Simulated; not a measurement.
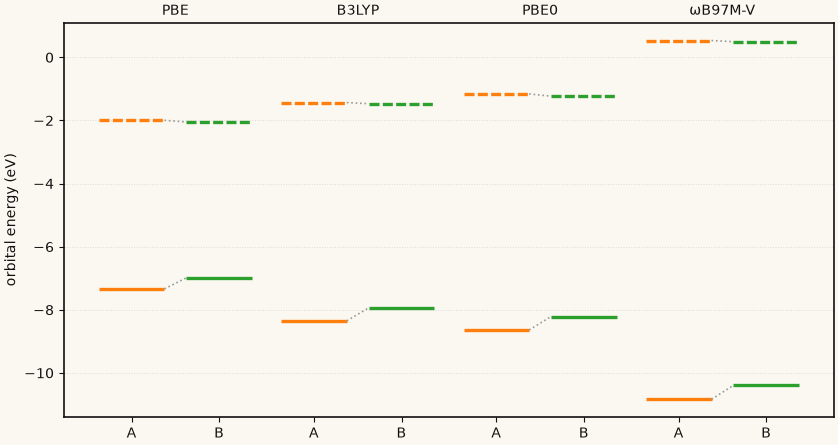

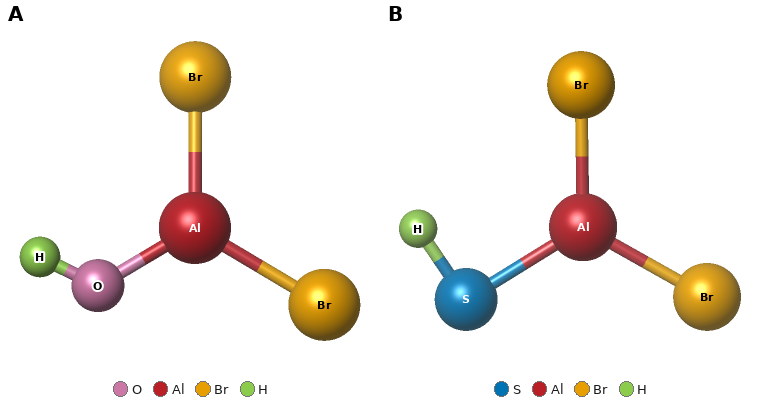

One change: A, AlHOBr₂ (SMILES [OH][Al]([Br])[Br]), becomes B, AlHSBr₂ (SMILES [SH][Al]([Br])[Br]). OH on Al is replaced by SH. HOMO (solid) and LUMO (dashed) computed in def2-TZVPP at PBE0-D4/def2-TZVP geometries, both minima by their frequencies, gas phase. Empty levels above zero depend strongly on the basis.

Question: What does the change do to HOMO and LUMO?

Answer: PBE: the HOMO rises by 0.35 eV, the LUMO falls by 0.05 eV, and the separation goes from 5.34 to 4.94 eV. B3LYP: the HOMO rises by 0.41 eV, the LUMO falls by 0.04 eV, and the separation goes from 6.92 to 6.47 eV. PBE0: the HOMO rises by 0.42 eV, the LUMO falls by 0.07 eV, and the separation goes from 7.48 to 6.98 eV. ωB97M-V: the HOMO rises by 0.44 eV, the LUMO falls by 0.04 eV, and the separation goes from 11.37 to 10.89 eV.

Question: Do the functionals agree on the effect?

Answer: They agree on the direction for both levels; the HOMO shift lies between 0.35 and 0.44 eV and the LUMO shift between −0.07 and −0.04 eV, while the separations themselves differ by up to 6.0 eV between functionals.
